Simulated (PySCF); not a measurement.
**CF$_{2}$: frequency calculation**

System: CF$_{2}$, multiplicity 3.
Method: UKS-based B3LYP, C def2-TZVP, F def2-TZVP; non-relativistic Hamiltonian; density fitting (PySCF 2.14.0).

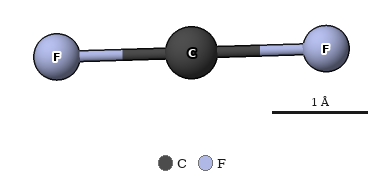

**Figure 1.** The structure (ball-and-stick view, seen at an oblique angle). Bond lengths as drawn: C–F 1.42 Å.

**Input file**
```python
from pyscf import gto, scf, dft
mol = gto.M(atom='''
C     -0.000000     0.000000     0.000000
F     -0.000000     0.000000     1.418395
F      0.000000     0.000000    -1.418395''',
    basis={'C': 'def2-TZVP', 'F': 'def2-TZVP'},
    charge=0, spin=2)
mf = dft.UKS(mol, xc='B3LYP')
mf.grids.atom_grid = (75, 302)
aux = {'C': 'def2-universal-JKFIT', 'F': 'def2-universal-JKFIT'}
mf = mf.density_fit(auxbasis=aux)
mf.conv_tol = 1e-09
mf.diis_space = 10
mf.max_cycle = 60
mf.verbose = 4
mf.kernel()
```

The script is an equivalent of the set-up of the self-consistent field. The run itself was carried out by a driver, which started from the orbitals of the step before it where there was one and computed the further properties.

Machine: 4 threads of Arm Neoverse N1, 24 GiB of memory available, shared host.

Launch command:
```bash
OMP_NUM_THREADS=4 python axn.py task.json out
```

**Output**
```
init E= -237.635704288543
  alpha nocc = 13  HOMO = -0.257897187455301  LUMO = -0.0572973110584876
  beta  nocc = 11  HOMO = -0.454736539390261  LUMO = -0.120839928939232
  HOMO = -0.257897187455  LUMO = -0.120839928939  gap/eV = 3.72952
cycle= 1 E= -237.635704288543  delta_E= 6.82e-13  |g|= 7.64e-07  |ddm|= 1.12e-06
  alpha nocc = 13  HOMO = -0.257896994738815  LUMO = -0.0572971174262733
  beta  nocc = 11  HOMO = -0.454736702587136  LUMO = -0.120839872751734
  HOMO = -0.257896994739  LUMO = -0.120839872752  gap/eV = 3.72951
Extra cycle  E= -237.635704288543  delta_E=    0  |g|= 1.58e-06  |ddm|= 1.34e-06
converged SCF energy = -237.635704288543  <S^2> = 2.0077326  2S+1 = 3.0051507
```

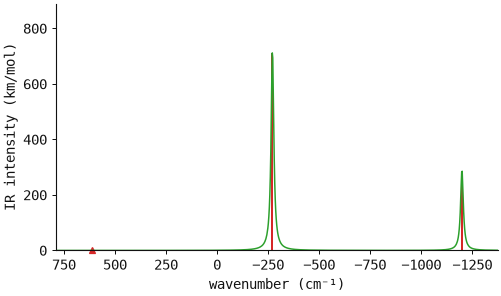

**Figure 2.** Harmonic infrared spectrum, unscaled: sticks (degenerate modes added up, dark ones marked on the axis) with a Lorentzian envelope of 16 cm⁻¹ full width, scaled to the tallest stick; imaginary modes are drawn at negative wavenumbers. 4 modes from 1199i to 613 cm⁻¹, 3 imaginary beyond 8i (1199i, 1199i, 271i cm⁻¹): not a minimum. The strongest line is at 271i cm⁻¹ (712 km/mol). All modes, in cm⁻¹ (km/mol): 1199i (144), 1199i (144), 271i (712), 613 (0.0).

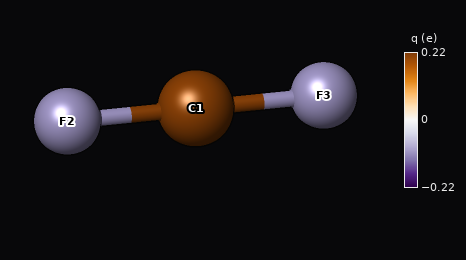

**Figure 3.** Mulliken charges, as the colour of each atom (ball-and-stick view, seen at a tilt; atoms are numbered from 1 in the order of the input). By element: C +0.21 and F −0.11 e.

**Key numbers**

```tsv
quantity	value
outcome	converged
total energy	−237.635704 hartree
⟨S²⟩	2.008
zero-point energy	0.001396 hartree
dipole moment	0.00 D
wavenumbers, lowest and highest	1199i and 613 cm⁻¹
wall time	50 s (CPU time 2.7 min)
peak memory	0.86 GiB
```

Checks after the run noted: the SCF density has lower symmetry than the nuclear frame.
